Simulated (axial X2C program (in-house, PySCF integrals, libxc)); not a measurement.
# Relativistic diatomic calculation for AtSn

System: AtSn, single determinant with Ω = 1/2.
Method: PBE0, two-component X2C with atomic mean-field Coulomb and Gaunt terms, At dyall-v2z, Sn dyall-v2z (cores contracted) (axial X2C program (in-house, PySCF integrals, libxc)).

### Input file
```
{"zs": [85, 50], "q": 0, "bas": ["dyall-v2z", "dyall-v2z"], "levels": ["PBE0", "HF", "BLYP", "PBE"], "cc": false, "r0": 2.87, "npts": 10, "nst": 2, "ntry": 6, "thr": -0.35}
```

The line is the task of a batch: nuclear charges, charge, bases, the levels to run, a first guess of the distance and further settings. This report covers PBE0 with spin-orbit coupling. The log is that of the reference distance 2.85 Å.

Launched within a batch (the task file carries these settings):
```bash
python <driver script> task.json out
```

### Log
```
two-component X2C + atomic mean field  PBE0
basis functions 197  fitting functions 1163  grid points 5802
iter        total energy     max residual
   1     -29058.380854756     4.16e-01
   2     -29058.385892045     9.36e-04
   3     -29058.385904434     9.23e-04
   4     -29058.385905668     1.72e-04
   5     -29058.385905958     1.13e-04
   6     -29058.385906018     2.80e-05
   7     -29058.385906024     6.79e-06
converged
one-electron -41269.44952911  Coulomb 12035.86794334  exact exchange -144.66434948  xc functional -442.77436730  nuclear repulsion 789.12391102  atomic mean-field constant -26.48951450
```

### The points of the curve

| R (Å) | E (hartree) | dipole (D; origin at the first atom, positive when the second is positive) | highest filled (eV) | lowest empty (eV) |
| --- | --- | --- | --- | --- |
| 2.479 | −29058.357964 | −0.31 | −4.59 | −2.53 |
| 2.594 | −29058.374760 | 0.23 | −4.73 | −2.69 |
| 2.679 | −29058.381687 | 0.64 | −4.83 | −2.80 |
| 2.764 | −29058.385099 | 1.03 | −4.93 | −2.90 |
| 2.850 | −29058.385906 | 1.42 | −5.03 | −3.01 |
| 2.950 | −29058.384462 | 1.85 | −5.14 | −3.12 |
| 3.050 | −29058.381236 | 2.27 | −5.24 | −3.23 |
| 3.178 | −29058.375411 | 2.77 | −5.35 | −3.36 |
| 3.334 | −29058.366931 | 3.34 | −5.48 | −3.51 |
| 3.562 | −29058.353866 | 4.03 | −5.62 | −3.68 |

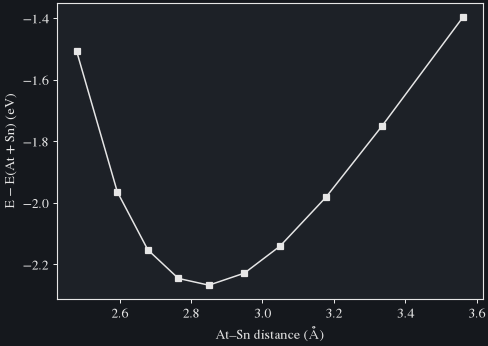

**Figure 1.** Energy at 10 bond lengths, for one set of occupations held fixed; the line joins the points. A polynomial of degree 6 through 9 points gives rₑ = 2.839 Å, ωₑ = 162.1 cm⁻¹, ωₑxₑ = 0.30 cm⁻¹ and Bₑ = 0.02741 cm⁻¹. The minimum lies 2.27 eV below At + Sn, each computed as one determinant at the same level.

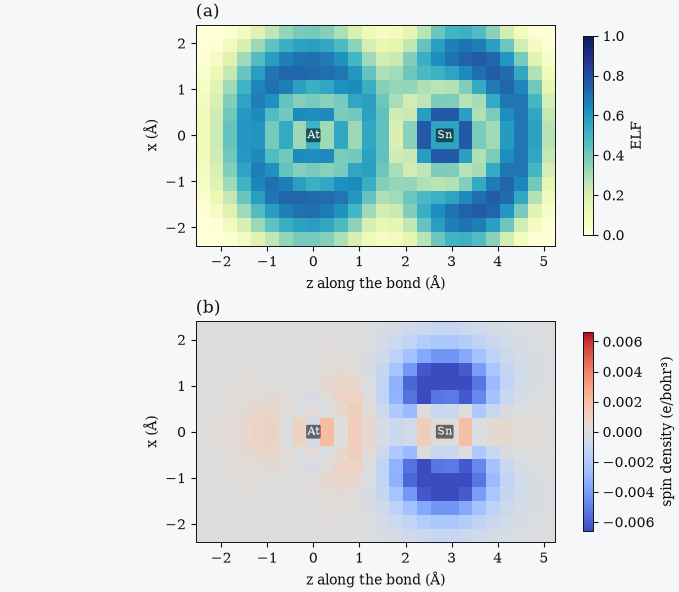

**Figure 2.** (a) electron localisation function; (b) spin density, in a plane that holds the axis, at 2.85 Å, on points 0.3 Å apart (one half computed, the other mirrored); the structure near the nuclei is finer than these points.

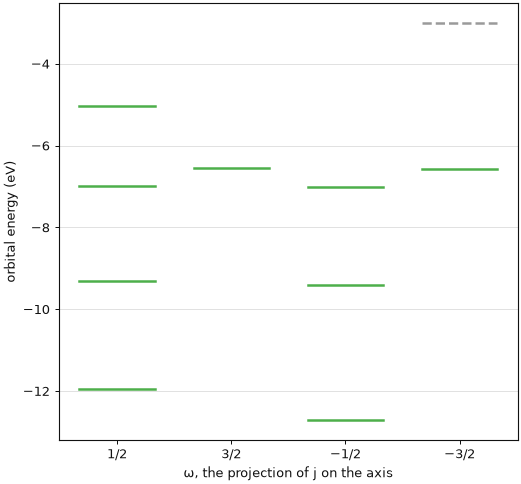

**Figure 3.** Orbital energies near the frontier at 2.85 Å, filled (solid) and empty (dashed). The highest filled spinor (1/2; 88 % Sn p, 11 % At p) lies at −5.03 eV, the lowest empty one (−3/2; 84 % Sn p, 15 % At p) at −3.01 eV.

### Key numbers

- outcome: converged
- bond length rₑ: 2.839 Å
- ωₑ: 162.1 cm⁻¹
- energy at the minimum: −29058.38592 hartree
- depth below the fragments: 2.27 eV
- hardware: 1 thread of Arm Neoverse N1, 54 GiB of memory available, shared host
- wall time: 26 s
- peak memory: 0.44 GiB
